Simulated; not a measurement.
## Run report: CH6B2Si, geometry relaxation (part 1 of 2)

The run: geometry relaxation of CH6B2Si, SMILES B=C[SiH2]B. Method and program: RKS B3LYP-D4/def2-SVP.

It belongs to a series of runs on one base structure; here: end point B relaxed. Figures and captions count atoms from 1; the log counts them from 0 in places.

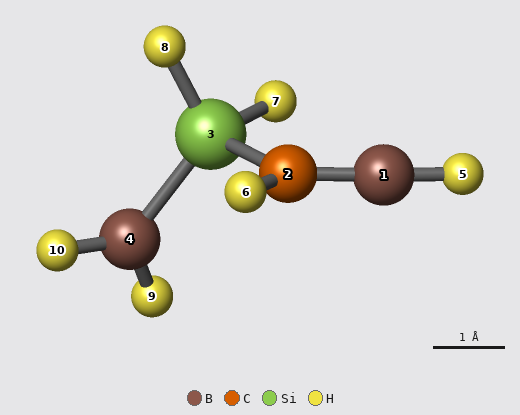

**Figure 1.** The starting structure (ball-and-stick view, seen at a tilt; atoms are numbered from 1 in the order of the input). Bond lengths as drawn: B–C 1.37 Å, B–H 1.15 to 1.17 Å, B–Si 1.95 Å, C–H 1.08 Å, C–Si 1.91 Å and H–Si 1.48 Å.

## Key numbers

| quantity | value |
| --- | --- |
| outcome | converged |
| total energy | −10359.0181 eV |
| mean-field energy | −10358.6896 eV |
| largest force (length of the vector) at the end | 0.010 eV/Å |
| hardware | 1 thread of AMD EPYC (Zen 3), 189 GiB of memory available, shared host |
| wall time | 90 s |
| peak memory | 0.18 GiB |

## The input
```yaml
crystal:
  periodic: [false, false, false]
  atoms:
    - { symbol: B, position_ang: [-1.2091, 1.50917, -0.07115] }
    - { symbol: C, position_ang: [0.11478, 1.36195, -0.4106] }
    - { symbol: Si, position_ang: [0.9549, -0.34095, -0.18568] }
    - { symbol: B, position_ang: [1.55878, -0.91249, -1.94608] }
    - { symbol: H, position_ang: [-2.31561, 1.53961, 0.23692] }
    - { symbol: H, position_ang: [0.81766, 2.07345, -0.80768] }
    - { symbol: H, position_ang: [-0.04371, -1.20039, 0.49373] }
    - { symbol: H, position_ang: [1.99302, -0.15087, 0.85603] }
    - { symbol: H, position_ang: [0.87024, -1.53152, -2.66161] }
    - { symbol: H, position_ang: [2.6105, -0.61378, -2.36293] }
basis:
  gaussian: { orbitals: def2-SVP }
hamiltonian:
  xc: b3lyp
  dispersion: d4
relax:
  f_tol: 0.015
  max_steps: 40
output:
  orbitals: {}
```

Run as:
```bash
dft run input.yaml --threads 1 --pin off --max-ram 2048MiB --backend cpu --events-out ev --progress --plain --runs-dir out
```

## Output
```
The last accepted step is kept in [file] (removed where the run ends without a failure and the disk answers)
Engine: dft, x86_64-unknown-linux-gnu
Functional definition: B3LYP
  parameter a0 = 0.2
  parameter ax = 0.72
  parameter ac = 0.81
  exchange = (1 - a0 - ax)*slater_x + ax*b88_x + a0*exact_x
  correlation = (1 - ac)*vwn_rpa_c + ac*lyp_c
991 factors; integrals over basis functions are off by at most 3.1e-4 eV
mean field evaluation 1: about -10351.6140 eV, gradient 5.1e1 eV
mean field evaluation 2: about -10340.5689 eV, gradient 7.4e1 eV
mean field evaluation 4: about -10358.4365 eV, gradient 4.2e0 eV
mean field evaluation 8: about -10358.5108 eV, gradient 5.8e-2 eV
mean field evaluation 16: about -10358.5108 eV, gradient 2.3e-5 eV
mean field -10358.51082975 eV, -380.6682517426 hartree, gradient 2.3e-5 eV, S^2 0.000000; 0 other end points of the search recorded, 0 dependent functions left out
the calculation of the forces begins
reference -10358.51110751 eV, -380.6682619500 hartree; 18, 18 occupied and 72, 72 virtual orbitals, 991 factors
relax step   1: F+E_penalty+E_count = -10358.82954835 eV  Δ(F+E_penalty+E_count) = +0.000e0 eV  max|allowed force component| = 1.301e0 eV/Å  Δτ_max = 0.0000 Å  (26 SCF iters, accepted)
these checks for a lower state are left out or cut short: starts, cluster_reference, orbital_swaps, neighbouring_geometries, increment
991 factors; integrals over basis functions are off by at most 3.3e-4 eV
mean field -10358.65670240 eV, -380.6736124636 hartree, gradient 1.4e-5 eV, S^2 0.000000; 0 other end points of the search recorded, 0 dependent functions left out
[... from here on the field's lines of each further geometry are left out, up to the last ...]
relax step   2: F+E_penalty+E_count = -10358.97701481 eV  Δ(F+E_penalty+E_count) = -1.475e-1 eV  max|allowed force component| = 3.859e-1 eV/Å  Δτ_max = 0.0820 Å  (30 SCF iters, accepted)
relax step   3: F+E_penalty+E_count = -10358.98631716 eV  Δ(F+E_penalty+E_count) = -9.302e-3 eV  max|allowed force component| = 4.219e-1 eV/Å  Δτ_max = 0.1165 Å  (28 SCF iters, accepted)
relax step   4: F+E_penalty+E_count = -10359.00708567 eV  Δ(F+E_penalty+E_count) = -2.077e-2 eV  max|allowed force component| = 3.842e-1 eV/Å  Δτ_max = 0.1115 Å  (30 SCF iters, accepted)
relax step   5: F+E_penalty+E_count = -10359.01141642 eV  Δ(F+E_penalty+E_count) = -4.331e-3 eV  max|allowed force component| = 1.073e-1 eV/Å  Δτ_max = 0.0200 Å  (30 SCF iters, accepted)
relax step   6: F+E_penalty+E_count = -10359.01336593 eV  Δ(F+E_penalty+E_count) = -1.950e-3 eV  max|allowed force component| = 1.138e-1 eV/Å  Δτ_max = 0.0352 Å  (29 SCF iters, accepted)
relax step   7: F+E_penalty+E_count = -10359.01595764 eV  Δ(F+E_penalty+E_count) = -2.592e-3 eV  max|allowed force component| = 6.221e-2 eV/Å  Δτ_max = 0.0734 Å  (28 SCF iters, accepted)
relax step   8: F+E_penalty+E_count = -10359.01706577 eV  Δ(F+E_penalty+E_count) = -1.108e-3 eV  max|allowed force component| = 4.754e-2 eV/Å  Δτ_max = 0.0624 Å  (29 SCF iters, accepted)
relax step   9: F+E_penalty+E_count = -10359.01716756 eV  Δ(F+E_penalty+E_count) = -1.018e-4 eV  max|allowed force component| = 7.181e-2 eV/Å  Δτ_max = 0.0387 Å  (30 SCF iters, accepted)
relax step  10: F+E_penalty+E_count = -10359.01770944 eV  Δ(F+E_penalty+E_count) = -5.419e-4 eV  max|allowed force component| = 2.123e-2 eV/Å  Δτ_max = 0.0247 Å  (30 SCF iters, accepted)
relax step  11: F+E_penalty+E_count = -10359.01778549 eV  Δ(F+E_penalty+E_count) = -7.605e-5 eV  max|allowed force component| = 2.039e-2 eV/Å  Δτ_max = 0.0153 Å  (24 SCF iters, accepted)
relax step  12: F+E_penalty+E_count = -10359.01779823 eV  Δ(F+E_penalty+E_count) = -1.274e-5 eV  max|allowed force component| = 2.180e-2 eV/Å  Δτ_max = 0.0126 Å  (24 SCF iters, accepted)
the calculation of the forces begins
reference -10358.68961015 eV, -380.6748218011 hartree; 18, 18 occupied and 72, 72 virtual orbitals, 991 factors
relax step  13: F+E_penalty+E_count = -10359.01784650 eV  Δ(F+E_penalty+E_count) = -4.826e-5 eV  max|allowed force component| = 8.730e-3 eV/Å  Δτ_max = 0.0045 Å  (24 SCF iters, accepted)
```

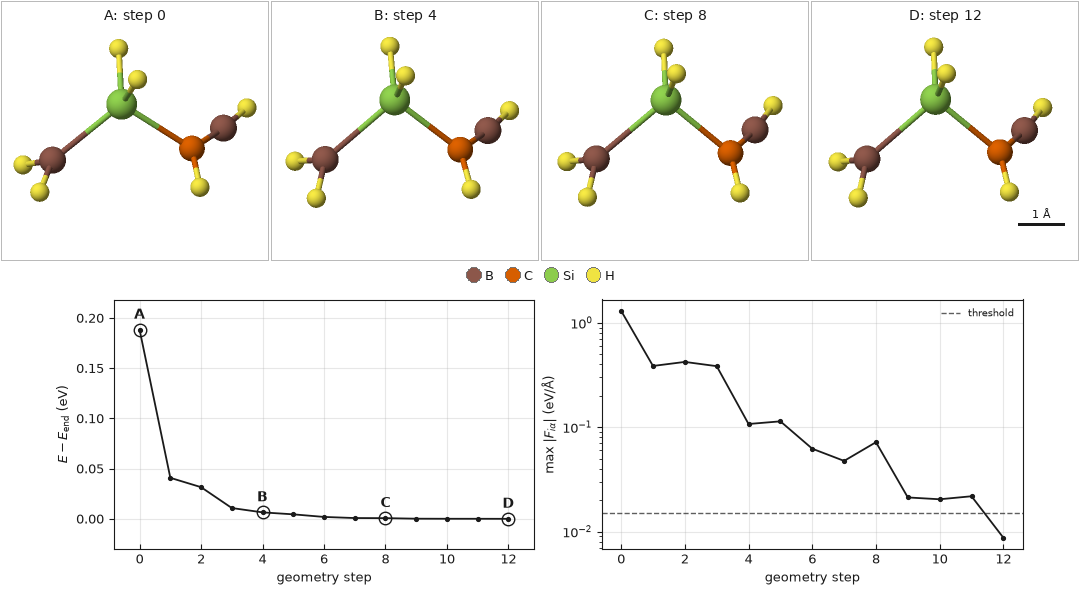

**Figure 2.** Frames of the relaxation (ball-and-stick view, seen at a tilt) above the curves, on which the letters mark them (the first geometry is step 0 here and step 1 in the log).

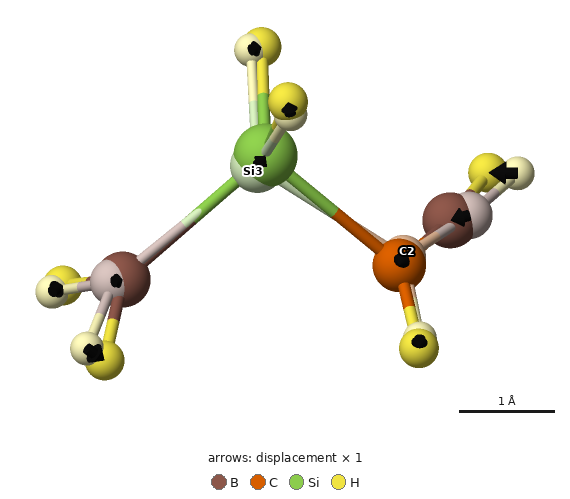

**Figure 3.** Start (faint) and end (solid) with the displacements as black arrows, at true length (ball-and-stick view, seen at a tilt). The two geometries are laid on each other by the best rigid fit. After 12 geometry steps the energy has fallen by 0.188 eV. The largest force component goes from 1.3 to 0.0087 eV/Å. The largest move after the best rigid fit is that of H5, 0.31 Å. Largest moves by element: H 0.31 Å, B 0.21 Å, C 0.15 Å, Si 0.14 Å. Distances before and after: Si3–B4 1.947 → 2.001 Å, B4–H10 1.170 → 1.208 Å, B1–H5 1.149 → 1.184 Å, C2–Si3 1.912 → 1.893 Å. Among the angles that change: B1–C2–Si3 119.3° → 108.3°, C2–Si3–B4 106.9° → 97.6°, Si3–C2–H6 110.2° → 118.3°. (Atoms are counted from 1 in the order of the input.)

```
991 factors; integrals over basis functions are off by at most 3.3e-4 eV
mean field -10358.68933547 eV, -380.6748117069 hartree, gradient 2.3e-5 eV, S^2 0.000000; 1 other end points of the search recorded, 0 dependent functions left out
the calculation of the forces begins
reference -10358.68961015 eV, -380.6748218011 hartree; 18, 18 occupied and 72, 72 virtual orbitals, 991 factors
Total energy: -10359.01812117 eV, -380.6868943585 hartree
Atom 0 at    -1.090584     1.385030    -0.190404 Å, force    -0.008730     0.001327     0.001192 eV/Å
Atom 1 at     0.259030     1.390230    -0.455940 Å, force    -0.002908     0.005421    -0.007410 eV/Å
Atom 2 at     0.951078    -0.323019    -0.044070 Å, force     0.005574    -0.007381     0.004535 eV/Å
Atom 3 at     1.463721    -0.856295    -1.903572 Å, force     0.003633    -0.005805    -0.005421 eV/Å
Atom 4 at    -2.236699     1.277433     0.087208 Å, force     0.001751    -0.001140     0.000686 eV/Å
Atom 5 at     0.941200     2.139963    -0.857835 Å, force     0.004823     0.004321     0.000986 eV/Å
Atom 6 at    -0.154703    -1.142493     0.546275 Å, force     0.003019     0.001564     0.001114 eV/Å
Atom 7 at     2.046554    -0.233969     0.971125 Å, force    -0.002733    -0.002206     0.000057 eV/Å
Atom 8 at     0.709502    -1.493716    -2.596933 Å, force     0.000694     0.003503     0.000903 eV/Å
Atom 9 at     2.462360    -0.408983    -2.414905 Å, force    -0.005124     0.000396     0.003358 eV/Å
Dipole moment:    -0.111209     0.066049     0.009032 e Å
```

## Trajectory as extended XYZ (Å, eV, eV/Å), 13 frames, from step=1 to step=13
```
10
Properties=species:S:1:pos:R:3:forces:R:3 step=1 energy=-10358.82955
B    -1.2091    1.5092   -0.0712    0.9686  -0.2009  -0.3004
C     0.1148    1.3619   -0.4106    0.1611  -0.6743  -0.0937
Si    0.9549   -0.3409   -0.1857   -0.8694   0.8192   1.3014
B     1.5588   -0.9125   -1.9461    0.0191  -0.1250  -0.0479
H    -2.3156    1.5396    0.2369   -0.9685   0.0601   0.2876
H     0.8177    2.0734   -0.8077    0.2502   0.6367  -0.2107
H    -0.0437   -1.2004    0.4937   -0.2052  -0.3663  -0.0967
H     1.9930   -0.1509    0.8560    0.4047  -0.0117   0.0171
H     0.8702   -1.5315   -2.6616   -0.5967  -0.4633  -0.5348
H     2.6105   -0.6138   -2.3629    0.8363   0.3256  -0.3218
10
Properties=species:S:1:pos:R:3:forces:R:3 step=2 energy=-10358.97702
B    -1.1856    1.4865   -0.1284    0.1662  -0.0802  -0.0720
C     0.1426    1.3603   -0.4602    0.3859  -0.2412   0.1523
Si    0.9414   -0.3349   -0.1070   -0.2073   0.2093   0.2715
B     1.5327   -0.9162   -1.9118    0.0057   0.1226  -0.1972
H    -2.3172    1.5099    0.1875   -0.2430  -0.0039   0.0466
H     0.8565    2.1218   -0.7844   -0.0752   0.0446  -0.0877
H    -0.0638   -1.2698    0.4936   -0.0043   0.0925   0.0390
H     2.0690   -0.1582    0.8648   -0.0759  -0.0077   0.0315
H     0.8020   -1.5237   -2.6386   -0.1476  -0.1836  -0.1222
H     2.5738   -0.5414   -2.3745    0.1955   0.0476  -0.0617
10
Properties=species:S:1:pos:R:3:forces:R:3 step=3 energy=-10358.98632
B    -1.1583    1.4656   -0.1351   -0.0726  -0.0302   0.0201
C     0.1908    1.3600   -0.3949    0.3595   0.2395  -0.4219
Si    0.9481   -0.3454   -0.0573    0.0130   0.1705  -0.0636
B     1.5027   -0.8621   -1.9246    0.1045  -0.1921   0.0533
H    -2.3161    1.4775    0.1317    0.1016  -0.0055   0.0008
H     0.8572    2.0950   -0.8978   -0.3621  -0.3624   0.3795
H    -0.0803   -1.2657    0.5326    0.0428   0.1121   0.0031
H     2.0774   -0.1962    0.9199   -0.0649  -0.0913  -0.0244
H     0.7704   -1.5012   -2.6449    0.0000   0.0933   0.0370
H     2.5597   -0.4934   -2.3886   -0.1219   0.0660   0.0162
10
Properties=species:S:1:pos:R:3:forces:R:3 step=4 energy=-10359.00709
B    -1.1432    1.4450   -0.1646    0.2528  -0.0432  -0.0494
C     0.2134    1.3586   -0.4170   -0.3842   0.0143   0.0704
Si    0.9603   -0.3275   -0.0685    0.0203  -0.1991   0.0267
B     1.5083   -0.8880   -1.9175   -0.1317   0.1124   0.0205
H    -2.2994    1.4396    0.0910   -0.0058  -0.0155   0.0033
H     0.8818    2.1230   -0.8035    0.1349   0.1822  -0.0866
H    -0.0929   -1.2088    0.5236   -0.0304  -0.0016   0.0219
H     2.0697   -0.2262    0.9250    0.0567   0.0233   0.0575
H     0.7627   -1.5589   -2.5874    0.0489  -0.0400  -0.0440
H     2.4908   -0.4226   -2.4401    0.0385  -0.0329  -0.0204
```
